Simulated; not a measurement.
# Band gap in an electric field: puckered GeS bilayer, AA

Runs of a puckered GeS bilayer, AA, by PBE; each point is a run of its own.

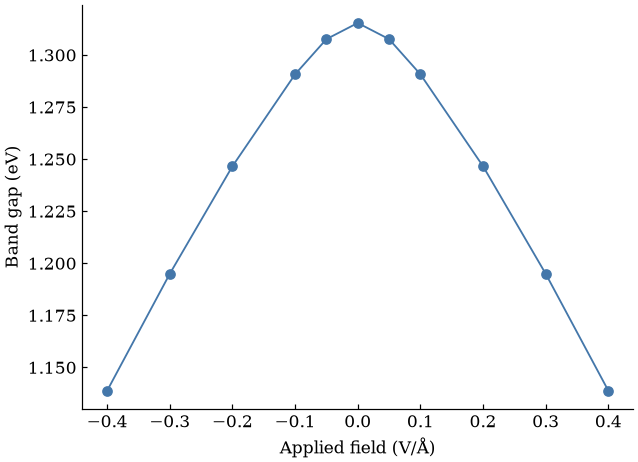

Without a field the gap is 1.32 eV; at -0.4 V/Å it is 1.14 eV.

Values given without a source come from calculations.

Measured cost of this study's runs, whether or not they are used above (PBE-D3(BJ), GeS, 8 atoms, k-mesh 10×12×1, cutoff 420 eV), all on 4 threads of Intel Xeon at 2.50GHz (Skylake/Cascade Lake), shared host:

| run | runs | wall time |
| --- | --- | --- |
| SCF, bands and DOS | 1 | 2.8 min |
| SCF and bands | 10 | 2.9 to 3.4 min each |
